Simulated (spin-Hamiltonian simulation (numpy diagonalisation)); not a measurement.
# Powder EPR of Mo⁵⁺ at 9.3 GHz

This powder spectrum is simulated, not measured: a spin Hamiltonian for Mo⁵⁺ with chosen parameters was diagonalised for many field directions at 9.3 GHz.

| parameter | value |
| --- | --- |
| electron spin S | 1/2 |
| g along x, y, z | 1.9369, 1.9530, 1.9578 |
| A(⁹⁵Mo) along x, y, z (MHz) | 104, 109, 165 |
| isotopes | natural |
| microwave frequency (GHz) | 9.3 |
| line width, peak to peak (mT) | 0.21 |

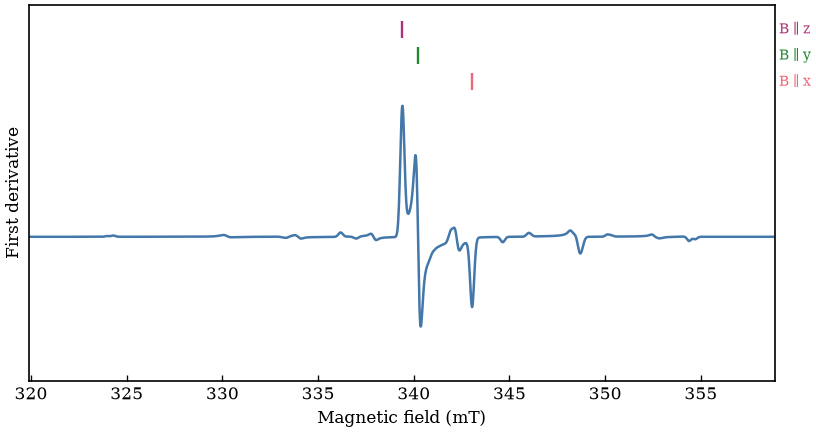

The marks above the curve show where single crystallites absorb with the field along the named axis, hyperfine splitting left out. The main signal is spread out because g depends on direction. It starts near 339.4 mT, where crystallites with the axis of largest g (1.9578) along the field absorb, and ends near 343.1 mT (g = 1.9369). A quarter of molybdenum atoms have a nuclear spin (⁹⁵Mo and ⁹⁷Mo, both 5/2), and the splitting of up to 6.0 mT a step puts their lines on both sides of the strong signal of the rest.
